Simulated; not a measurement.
# GaHgP2: what a guessed cell relaxes into, part 2 of 2

Where does this trial cell of GaHgP2 go when cell and atoms are let free?

DFT PBE, scalar-relativistic, plane waves, PAW.

**4. Final relaxation**

The end of the coarse run is made exact in the group found at a tolerance of 0.06 Å and reduced to its primitive cell.

The input, input.yaml:

```yaml
crystal:
  lattice:
    - [3.6104958182, 0.0, 0.0]
    - [-1.8052479091, 3.1267810988, 0.0]
    - [0.0, 0.0, 6.8317217568]
  atoms:
    - { symbol: Ga, position: [0.0, 0.0, 0.0] }
    - { symbol: Hg, position: [0.0, 0.0, 0.5] }
    - { symbol: P, position: [0.3333333333, 0.6666666667, 0.2132861993] }
    - { symbol: P, position: [0.6666666667, 0.3333333333, 0.7867138007] }
basis:
  ecutwfc: 420
kpoints:
  mp_grid: { grid: [12, 12, 8] }
hamiltonian:
  xc: pbe
scf:
  occupations: { method: gaussian, width: 0.1 }
output:
  forces: true
  stress: true
  eigenvalues: true
  write_density: true
  write_potential: true
  elf: true
  volumetric_format: npy
relax:
  adjacent_minimum: "off"
  f_tol: 0.01
  max_steps: 80
  cell: { stress_tol: 0.05 }
```

The run is started by

```bash
$ dft run input.yaml --threads 1 --pin off --max-ram 2560MiB --backend cpu --events-out ev --progress --plain --runs-dir out
```

The program printed:

```text
Warning: RAYON_NUM_THREADS=1 ignored (pool sized by the plan → 1); use --threads N
Engine: dft, x86_64-unknown-linux-gnu
Pseudopotentials: kind: paw
Pseudopotential: Ga, paw, valence charge 13, recommended cutoff 420 eV (normal), Ga.paw
Pseudopotential: Hg, paw, valence charge 20, recommended cutoff 420 eV (normal), Hg.paw
Pseudopotential: P, paw, valence charge 5, recommended cutoff 420 eV (normal), P.paw
Functional definition: PBE
  parameter kappa = 0.804
  parameter beta = 0.06672455060314922
  exchange = pbe_x(kappa = kappa, mu = beta*pi^2/3)
  correlation = pbe_c(beta = beta)
Crystal: 4 atoms, lattice volume = 77.125 Å³
Basis set: ecut = 420 eV, 1499 PW (Γ), exchange–correlation on 50×50×96 points (8 copies of the dense FFT grid, shifted against one another)
Bands: 26, of which v1, the nominal top of the filled ones, is band 22 counted from 1 (21 counted from 0)
Symmetry: 12 space group operations
Space group: P-3m1 (ITA 164), of the structure as read, at distance tolerance 4.3e-5 Å
k-points: 131 of 1152
Non-local potential: Ga, projectors of the file, l = 0: 2, l = 1: 2, l = 2: 3, l = 3: 1
Non-local potential: Hg, projectors of the file, l = 0: 3, l = 1: 2, l = 2: 2, l = 3: 1
Non-local potential: P, projectors of the file, l = 0: 2, l = 1: 2, l = 2: 2
PAW form: soft (Blöchl's): semilocal exchange-correlation on the pseudo side does not see the compensation charge
PAW one-centre angular grid: Ga, 590 points (default); XC on 64 Gauss nodes
PAW one-centre angular grid: Hg, 590 points (default); XC on 64 Gauss nodes
PAW one-centre angular grid: P, 110 points (default); XC on 64 Gauss nodes
Initial density: superposition of atomic densities (neutral atoms: chi_scale 0, normalization atom), corrected by the library's trained network
Initial wavefunctions: pseudopotential atomic-orbital guess
Functional: x = pbe(κ = 0.804, μ = 0.2195149727645171), c = pbe(β = 0.06672455060314922)
SCF iter   1: F=—  HF=-19106.674448 eV  |F-HF|=—  |Δ(HF+E_count)|=         —  Δρ=3.94e-3  dr2=1.41e-2  ethr=1.77e-3  ⟨swp⟩=6.1  Hψ=14844  notcnv=0
preconditioner: auto → Kerker (q_TF=auto, 2.475 Å⁻¹)  [metal: Δε(μ)=0.013 eV  Ē_g=11.328 eV  σ=0.100 eV  W_gap=0.07  n_scr=22 (ndim 8)  ℏωp=25.0 eV  f_vac=0.000  D(μ)=1.63/eV (n_scr^D=4)]
SCF iter   2: F=—  HF=-19106.672393 eV  |F-HF|=—  |Δ(HF+E_count)|=   2.05e-3  Δρ=2.25e-3  dr2=4.70e-3  ethr=3.29e-5  ⟨swp⟩=2.0  Hψ=5136  notcnv=0  defer=2
SCF iter   3: F=—  HF=-19106.671368 eV  |F-HF|=—  |Δ(HF+E_count)|=   1.02e-3  Δρ=2.95e-4  dr2=7.74e-5  ethr=1.09e-5  ⟨swp⟩=2.0  Hψ=4978  notcnv=0  defer=2
SCF iter   4: F=—  HF=-19106.671369 eV  |F-HF|=—  |Δ(HF+E_count)|=   3.07e-7  Δρ=1.69e-4  dr2=2.59e-5  ethr=1.80e-7  ⟨swp⟩=2.0  Hψ=5690  notcnv=0  defer=2
SCF iter   5: F=—  HF=-19106.671352 eV  |F-HF|=—  |Δ(HF+E_count)|=   1.65e-5  Δρ=6.27e-5  dr2=6.06e-6  ethr=6.02e-8  ⟨swp⟩=2.0  Hψ=5565  notcnv=0  defer=2
SCF iter   6: F=—  HF=-19106.671352 eV  |F-HF|=—  |Δ(HF+E_count)|=   6.60e-8  Δρ=2.02e-5  dr2=6.95e-7  ethr=1.41e-8  ⟨swp⟩=3.0  Hψ=5666  notcnv=0  defer=2
SCF iter   7: F=-19106.671352 eV  HF=-19106.671352 eV  |F-HF|=1.73e-8  |Δ(HF+E_count)|=   1.97e-8  Δρ=6.36e-6  dr2=5.81e-8  ethr=2.33e-10  ⟨swp⟩=12.3  Hψ=25307  notcnv=0
SCF 1 converged in 7 iterations: F = -19106.671352 eV  dr2 = 5.81e-8
relax step   1: F+E_penalty+E_count = -19106.67135205 eV  Δ(F+E_penalty+E_count) = +0.000e0 eV  max|allowed force component| = 1.823e-1 eV/Å  Δτ_max = 0.0000 Å  P = +0.185 GPa  Ω = 77.125 Å³  (7 SCF iters, dr2 threshold 1.00e-7 eV, accepted)
Crystal: 4 atoms, lattice volume = 76.600 Å³
Basis set: ecut = 420 eV, 1481 PW (Γ), exchange–correlation on 50×50×96 points (8 copies of the dense FFT grid, shifted against one another)
Initial density: handed on by an earlier stage of this run
Initial wavefunctions: those handed on with the density
iter 1 solved again at ethr=5.05e-6 eV; its pass at ethr=3.10e-3 eV (dr2=2.17e-3 eV) is discarded
SCF iter   1: F=—  HF=-19106.677670 eV  |F-HF|=—  |Δ(HF+E_count)|=         —  Δρ=1.40e-3  dr2=2.01e-3  ethr=5.05e-6  ⟨swp⟩=2.0  Hψ=19202  notcnv=0
preconditioner: auto → Kerker (q_TF=auto, 2.478 Å⁻¹)  [metal: Δε(μ)=0.048 eV  Ē_g=11.323 eV  σ=0.100 eV  W_gap=0.26  n_scr=22 (ndim 8)  ℏωp=25.1 eV  f_vac=0.000  D(μ)=1.16/eV (n_scr^D=2)]
SCF iter   2: F=—  HF=-19106.677425 eV  |F-HF|=—  |Δ(HF+E_count)|=   2.45e-4  Δρ=8.18e-4  dr2=7.36e-4  ethr=4.68e-6  ⟨swp⟩=1.0  Hψ=3412  notcnv=0
SCF iter   3: F=—  HF=-19106.677311 eV  |F-HF|=—  |Δ(HF+E_count)|=   1.13e-4  Δρ=2.01e-4  dr2=6.41e-5  ethr=1.71e-6  ⟨swp⟩=2.5  Hψ=4724  notcnv=0
SCF iter   4: F=—  HF=-19106.677315 eV  |F-HF|=—  |Δ(HF+E_count)|=   3.79e-6  Δρ=1.25e-4  dr2=1.23e-5  ethr=1.49e-7  ⟨swp⟩=2.0  Hψ=5703  notcnv=0
SCF iter   5: F=—  HF=-19106.677307 eV  |F-HF|=—  |Δ(HF+E_count)|=   7.89e-6  Δρ=5.55e-5  dr2=3.43e-6  ethr=2.87e-8  ⟨swp⟩=2.0  Hψ=5651  notcnv=0
SCF iter   6: F=—  HF=-19106.677308 eV  |F-HF|=—  |Δ(HF+E_count)|=   6.06e-7  Δρ=1.69e-5  dr2=4.55e-7  ethr=7.99e-9  ⟨swp⟩=3.0  Hψ=5805  notcnv=0
SCF iter   7: F=-19106.677308 eV  HF=-19106.677308 eV  |F-HF|=1.96e-8  |Δ(HF+E_count)|=   2.68e-8  Δρ=3.94e-6  dr2=2.83e-8  ethr=9.30e-10  ⟨swp⟩=11.0  Hψ=24807  notcnv=0
SCF 2 converged in 7 iterations: F = -19106.677308 eV  dr2 = 2.83e-8
relax step   2: F+E_penalty+E_count = -19106.67730787 eV  Δ(F+E_penalty+E_count) = -5.956e-3 eV  max|allowed force component| = 1.631e-2 eV/Å  Δτ_max = 0.0282 Å  P = +0.283 GPa  Ω = 76.600 Å³  energy of the carried Pulay correction = +1.372e-4 eV  (7 SCF iters, dr2 threshold 4.00e-7 eV, accepted)
Crystal: 4 atoms, lattice volume = 77.055 Å³
Basis set: ecut = 420 eV, 1487 PW (Γ), exchange–correlation on 50×50×96 points (8 copies of the dense FFT grid, shifted against one another)
iter 1 solved again at ethr=1.24e-6 eV; its pass at ethr=3.10e-3 eV (dr2=5.35e-4 eV) is discarded
SCF iter   1: F=—  HF=-19106.678277 eV  |F-HF|=—  |Δ(HF+E_count)|=         —  Δρ=4.36e-4  dr2=5.29e-4  ethr=1.24e-6  ⟨swp⟩=3.0  Hψ=20245  notcnv=0
preconditioner: auto → Kerker (q_TF=auto, 2.476 Å⁻¹)  [metal: Δε(μ)=0.026 eV  Ē_g=11.309 eV  σ=0.100 eV  W_gap=0.15  n_scr=22 (ndim 8)  ℏωp=25.0 eV  f_vac=0.000  D(μ)=1.26/eV (n_scr^D=2)]
SCF iter   2: F=—  HF=-19106.678222 eV  |F-HF|=—  |Δ(HF+E_count)|=   5.54e-5  Δρ=2.57e-4  dr2=2.34e-4  ethr=1.23e-6  ⟨swp⟩=1.0  Hψ=3408  notcnv=0
SCF iter   3: F=—  HF=-19106.678180 eV  |F-HF|=—  |Δ(HF+E_count)|=   4.24e-5  Δρ=7.66e-5  dr2=1.75e-5  ethr=5.45e-7  ⟨swp⟩=2.0  Hψ=3830  notcnv=0
SCF iter   4: F=—  HF=-19106.678178 eV  |F-HF|=—  |Δ(HF+E_count)|=   1.85e-6  Δρ=4.95e-5  dr2=2.08e-6  ethr=4.07e-8  ⟨swp⟩=2.0  Hψ=5677  notcnv=0
SCF iter   5: F=—  HF=-19106.678176 eV  |F-HF|=—  |Δ(HF+E_count)|=   1.62e-6  Δρ=2.26e-5  dr2=5.76e-7  ethr=9.30e-10  ⟨swp⟩=12.5  Hψ=30805  notcnv=0
SCF iter   6: F=-19106.678176 eV  HF=-19106.678176 eV  |F-HF|=6.84e-9  |Δ(HF+E_count)|=   6.36e-8  Δρ=5.51e-6  dr2=2.82e-8  ethr=9.30e-10  ⟨swp⟩=10.1  Hψ=22768  notcnv=0
SCF 3 converged in 6 iterations: F = -19106.678176 eV  dr2 = 2.82e-8
relax step   3: F+E_penalty+E_count = -19106.67817610 eV  Δ(F+E_penalty+E_count) = -8.682e-4 eV  max|allowed force component| = 9.175e-3 eV/Å  Δτ_max = 0.0026 Å  P = -0.086 GPa  Ω = 77.055 Å³  energy of the carried Pulay correction = +1.830e-5 eV  (6 SCF iters, dr2 threshold 4.00e-7 eV, accepted)
Crystal: 4 atoms, lattice volume = 76.958 Å³
iter 1 solved again at ethr=6.18e-8 eV; its pass at ethr=3.10e-3 eV (dr2=2.66e-5 eV) is discarded
SCF iter   1: F=—  HF=-19106.678250 eV  |F-HF|=—  |Δ(HF+E_count)|=         —  Δρ=1.21e-4  dr2=3.31e-5  ethr=6.18e-8  ⟨swp⟩=2.9  Hψ=17487  notcnv=0
preconditioner: auto → Kerker (q_TF=auto, 2.476 Å⁻¹)  [metal: Δε(μ)=0.032 eV  Ē_g=11.311 eV  σ=0.100 eV  W_gap=0.18  n_scr=22 (ndim 8)  ℏωp=25.0 eV  f_vac=0.000  D(μ)=1.27/eV (n_scr^D=2)]
SCF iter   2: F=—  HF=-19106.678254 eV  |F-HF|=—  |Δ(HF+E_count)|=   3.72e-6  Δρ=5.88e-5  dr2=1.08e-5  ethr=6.18e-8  ⟨swp⟩=1.1  Hψ=3438  notcnv=0
SCF iter   3: F=—  HF=-19106.678248 eV  |F-HF|=—  |Δ(HF+E_count)|=   5.77e-6  Δρ=1.69e-5  dr2=9.83e-7  ethr=2.52e-8  ⟨swp⟩=2.0  Hψ=3894  notcnv=0
SCF iter   4: F=—  HF=-19106.678248 eV  |F-HF|=—  |Δ(HF+E_count)|=   9.37e-8  Δρ=1.18e-5  dr2=1.35e-7  ethr=2.29e-9  ⟨swp⟩=2.0  Hψ=5669  notcnv=0
SCF iter   5: F=—  HF=-19106.678248 eV  |F-HF|=—  |Δ(HF+E_count)|=   1.01e-7  Δρ=4.42e-6  dr2=4.08e-8  ethr=3.15e-10  ⟨swp⟩=2.0  Hψ=5566  notcnv=0
SCF iter   6: F=-19106.678248 eV  HF=-19106.678248 eV  |F-HF|=8.51e-10  |Δ(HF+E_count)|=   4.44e-9  Δρ=1.77e-6  dr2=3.01e-9  ethr=4.69e-11  ⟨swp⟩=9.9  Hψ=22019  notcnv=0
SCF 4 converged in 6 iterations: F = -19106.678248 eV  dr2 = 3.01e-9
relax step   4: F+E_penalty+E_count = -19106.67824763 eV  Δ(F+E_penalty+E_count) = -7.152e-5 eV  max|allowed force component| = 4.034e-3 eV/Å  Δτ_max = 0.0014 Å  P = -0.004 GPa  Ω = 76.958 Å³  energy of the carried Pulay correction = +4.339e-5 eV  (6 SCF iters, dr2 threshold 2.02e-8 eV, accepted)
Initial wavefunctions: pseudopotential atomic-orbital guess (no wavefunctions were taken with the density)
iter 1 solved again at ethr=2.20e-8 eV; its pass at ethr=3.10e-3 eV (dr2=9.48e-6 eV) is discarded
SCF iter   1: F=—  HF=-19106.678187 eV  |F-HF|=—  |Δ(HF+E_count)|=         —  Δρ=1.18e-5  dr2=1.83e-8  ethr=2.20e-8  ⟨swp⟩=4.5  Hψ=26234  notcnv=0
preconditioner: auto → Kerker (q_TF=auto, 2.476 Å⁻¹)  [metal: Δε(μ)=0.030 eV  Ē_g=11.312 eV  σ=0.100 eV  W_gap=0.17  n_scr=22 (ndim 8)  ℏωp=25.0 eV  f_vac=0.000  D(μ)=1.27/eV (n_scr^D=2)]
SCF iter   2: F=—  HF=-19106.678193 eV  |F-HF|=—  |Δ(HF+E_count)|=   5.32e-6  Δρ=6.66e-6  dr2=7.21e-9  ethr=4.26e-11  ⟨swp⟩=2.8  Hψ=6204  notcnv=0
SCF iter   3: F=—  HF=-19106.678193 eV  |F-HF|=—  |Δ(HF+E_count)|=   1.42e-8  Δρ=1.41e-6  dr2=7.77e-10  ethr=1.68e-11  ⟨swp⟩=2.0  Hψ=5553  notcnv=0
SCF iter   4: F=—  HF=-19106.678193 eV  |F-HF|=—  |Δ(HF+E_count)|=  2.07e-10  Δρ=3.64e-7  dr2=2.36e-10  ethr=1.81e-12  ⟨swp⟩=2.0  Hψ=5688  notcnv=0
SCF iter   5: F=—  HF=-19106.678193 eV  |F-HF|=—  |Δ(HF+E_count)|=  2.91e-11  Δρ=1.56e-7  dr2=6.23e-11  ethr=1.00e-12  ⟨swp⟩=1.7  Hψ=4971  notcnv=0
SCF iter   6: F=-19106.678193 eV  HF=-19106.678193 eV  |F-HF|=3.64e-12  |Δ(HF+E_count)|=  3.64e-12  Δρ=4.54e-8  dr2=5.25e-12  ethr=1.00e-12  ⟨swp⟩=7.8  Hψ=17215  notcnv=0
SCF 5 converged in 6 iterations: F = -19106.678193 eV  dr2 = 5.25e-12
relax step   5: F+E_penalty+E_count = -19106.67819257 eV  Δ(F+E_penalty+E_count) = +5.506e-5 eV  max|allowed force component| = 4.043e-3 eV/Å  Δτ_max = 0.0000 Å  P = -0.004 GPa  Ω = 76.958 Å³  stress off target by 1.23e-2 GPa  SCF on the basis re-selected at this cell (its energy is not comparable with the rows above)  (6 SCF iters)
basis re-selected at this cell: Δ(F+E_penalty+E_count) = +5.506e-5 eV, ΔP = -0.000 GPa vs the last step (what re-selecting the basis moved, of the pressure what is left beyond the Pulay correction that the steps carried, after the strain that the cell walked since its last selection, with what the two solves' SCF thresholds leave and, on support functions, any second-order correction that the steps lacked; it is no measure of the basis error at this ecutwfc). This SCF's stress stands 1.23e-2 GPa from its target on what of the cell is left free (relax.cell.stress_tol is 5.00e-2 GPa) and its largest allowed force component is 4.04e-3 eV/Å (relax.f_tol is 1.00e-2 eV/Å): within both
SCF converged after 6 iterations
Free energy (F): -19106.678193 eV
Harris-Foulkes:  -19106.678193 eV  (|F-HF|=3.64e-12)
Internal energy: -19106.671846 eV  (E = F + TS)
E sigma→0 (E₀):  -19106.675019 eV
Entropy (-TS):   -0.006347 eV (-1.587 meV/atom)
Fermi energy:    10.271178 eV
--- Per-component energies (eV) ---
  E_band       = -450.756507
  E_kinetic    = 855.662970
  E_local      = -5127.109307  (includes V_loc(G=0)·N_el)
  E_nonlocal   = 565.319010
  E_hartree    = 2281.540494
  E_xc         = -410.563182
  E_vxc        = -439.491057  (∫ρ·V_xc dr)
  E_paw        = -13072.216081  (= ΣΔE_a)
  E_vpaw       = -868.219917  (= ΣTr[D̂ρ^β])
  E_aug_tail   = 0.000829  (compensation charges beyond the density's cutoff)
  E_ewald      = -4199.306577
  E_smearing   = -0.006347  (= −TS)
  E_closure    = 0.000000  (closes the sum)
  Σ components = -19106.678193   (vs F -19106.678193, Δ=0.00e0)
--- Forces (eV/Å), atoms counted from 1 ---
  atom   1  Ga     0.00000000     0.00000000     0.00000000
  atom   2  Hg     0.00000000    -0.00000000     0.00000000
  atom   3  P      0.00000000     0.00000000     0.00404292
  atom   4  P     -0.00000000    -0.00000000    -0.00404292
  max |Σ_I F_I| component: 1.85e-17 eV/Å
--- Stress (GPa, compression-positive) ---
       -0.000484      -0.000000       0.000000
       -0.000000      -0.000484      -0.000000
        0.000000      -0.000000      -0.012286
  P = ⅓ Tr σ = -0.0044 GPa (-0.044 kbar)
--- Band table (eV; the first three rows and the last of 131) ---
  k-point 0: bands = ["-104.3429", "-52.8055", "-52.7893", "-52.7893", "-4.2668", "-4.2668", "-4.2319", "-4.1950", "-4.1950", "-2.3789", "-0.2616", "2.5593", "3.5008", "3.5008", "3.8144", "3.8144", "3.8148", "9.2247", "10.6005", "10.6525", "10.6525", "11.2792", "11.2792", "14.4034", "15.5819", "15.5819"]
  k-point 1: bands = ["-104.3429", "-52.8055", "-52.7893", "-52.7893", "-4.2668", "-4.2668", "-4.2317", "-4.1950", "-4.1950", "-2.3446", "-0.3823", "2.6952", "3.5006", "3.5006", "3.8138", "3.8138", "3.8871", "8.5928", "10.6771", "10.6771", "11.2244", "11.2585", "11.2585", "14.4088", "15.5951", "15.5951"]
  k-point 2: bands = ["-104.3429", "-52.8055", "-52.7893", "-52.7893", "-4.2667", "-4.2667", "-4.2311", "-4.1950", "-4.1950", "-2.2498", "-0.6563", "2.9542", "3.5000", "3.5000", "3.8125", "3.8125", "4.1682", "7.5833", "10.7454", "10.7454", "11.1995", "11.1995", "12.1996", "14.3951", "15.6277", "15.6277"]
  k-point 130: bands = ["-104.3428", "-52.8049", "-52.7932", "-52.7932", "-4.3210", "-4.3210", "-4.1929", "-4.1929", "-4.1860", "0.6439", "0.6439", "3.4298", "3.6094", "3.6094", "3.7670", "3.8539", "3.8539", "5.8606", "6.4810", "6.4810", "10.3450", "10.3450", "11.1054", "11.8196", "13.3130", "13.3130"]
--- Relaxed structure (4 steps of the walk, 4 accepted, 1 SCFs on fresh bases) ---
  F+E_penalty+E_count = -19106.67819257 eV   max|allowed force component| = 4.043e-3 eV/Å   (the final SCF, on the basis selected at the relaxed cell)
  cell:  # Å, volume = 76.9584 Å³
    - [3.595495610015043, 1.7424937301543435e-33, 5.424857210782159e-19]
    - [-1.7977478050075215, 3.113790537468454, -2.712428605391055e-19]
    - [1.0264827021187633e-18, 1.442489316008157e-32, 6.8739735092959275]
  atoms:
    - { symbol: Ga, position: [-2.4168637089928318e-34, -1.4275843880539851e-34, 0.0] }
    - { symbol: Hg, position: [2.8888949165808538e-34, -1.2351010997770415e-34, 0.5000000000000001] }
    - { symbol: P, position: [0.33333333333333337, 0.6666666666666669, 0.21723938192255612] }
    - { symbol: P, position: [0.6666666666666667, 0.3333333333333333, 0.7827606180774441] }
```

Run time: 86 s. Hardware: 1 thread of Intel Xeon at 2.70GHz, shared host; peak memory 0.54 GiB.

Step by step:

| step | E - E(step 1) (eV/cell) | largest force component (eV/Å) | pressure (GPa) | volume (Å³) |
| --- | --- | --- | --- | --- |
| 1 | 0.0000 | 0.1823 | 0.18 | 77.12 |
| 2 | -0.0060 | 0.0163 | 0.28 | 76.60 |
| 3 | -0.0068 | 0.0092 | -0.09 | 77.05 |
| 4 | -0.0069 | 0.0040 | 0.00 | 76.96 |
| 5 | -0.0068 | 0.0040 | 0.00 | 76.96 |

Step 1 is the start. Step 5 repeats the geometry before it on a plane-wave basis chosen anew for that cell, so its energy need not be comparable with the rows above.

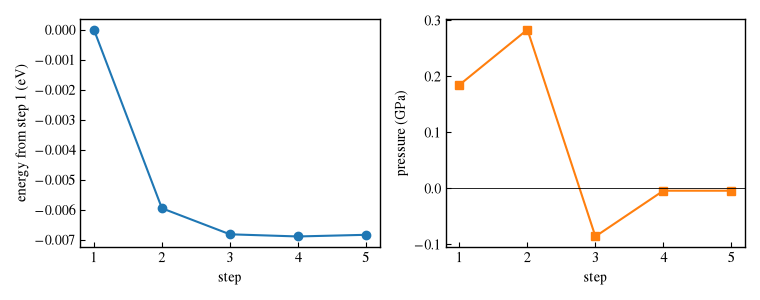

Energy and pressure along the relaxation.

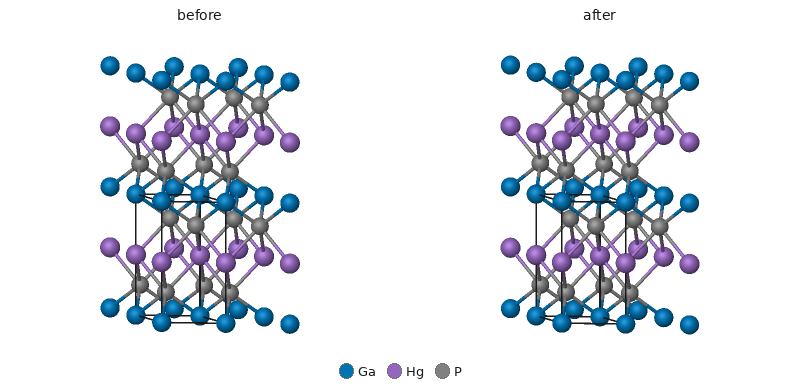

Before and after, at one scale. The change is too small to see at this scale.

|  | before | after | change |
| --- | --- | --- | --- |
| a (Å) | 3.610 | 3.595 | -0.4 % |
| b (Å) | 3.610 | 3.595 | -0.4 % |
| c (Å) | 6.832 | 6.874 | +0.6 % |
| volume (Å³/atom) | 19.28 | 19.24 | -0.2 % |
| shortest distance (Å) | 2.543 | 2.557 | +0.5 % |
| space group (0.01 Å) | P-3m1 | P-3m1 | same |

Forces and stress were held to the start's 12 operations: a distortion of lower symmetry was not tested.

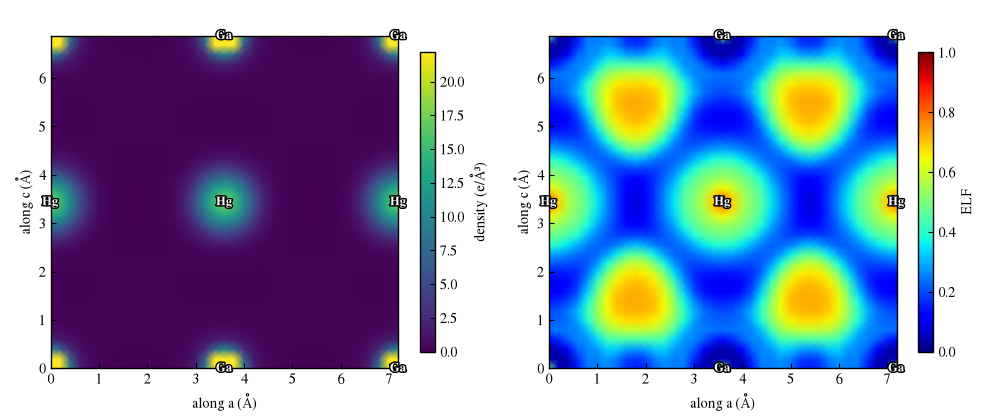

Density (left) and ELF (right) in a lattice plane of the grid's cell (edges 3.60 and 6.87 Å, at 1.000 of the third edge), which holds Ga and Hg. Only atoms in the plane are labelled; the density scale stops at 22.16 e/Å³. Both are smooth fields of the valence electrons: close to the nuclei they are not physical.

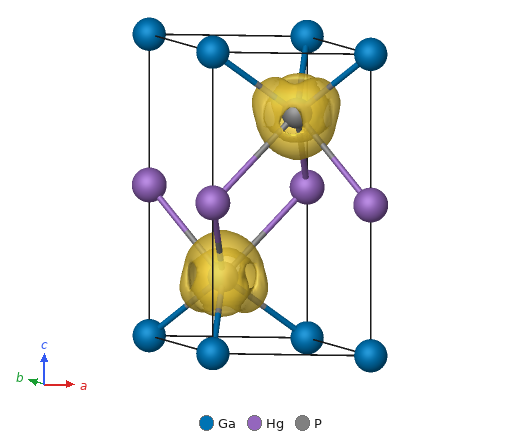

Surface of ELF = 0.79, drawn in one cell.

The highest ELF values outside the cores: 0.87 on the P–Ga line, 0.9 Å from P; 0.85 in the shell around P, 0.9 Å from P.

**5. Summary of results**

The summary covers parts 1 to 2. Changes of volume or cell count from the first structure of part 1.

| quantity | value |
| --- | --- |
| symmetry at the end (tolerance 0.05 Å) | space group P-3m1 (No. 164) |
| conventional cell | a = 3.595 Å, b = 3.595 Å, c = 6.874 Å, α = 90.00°, β = 90.00°, γ = 120.00° |
| volume | 19.24 Å³/atom |
| energy over the elements, black P | +0.28 eV/atom |
| gap on the mesh | none (metal) |

**Reading.** The space group P-3m1 (No. 164) is kept, and the volume per atom grows by 9.7 % from the first guess. With a positive formation energy it can't be a ground state. No finished test with a distortion of lower symmetry is shown, so the end may be a saddle point. The runs treat Hg without spin-orbit coupling.
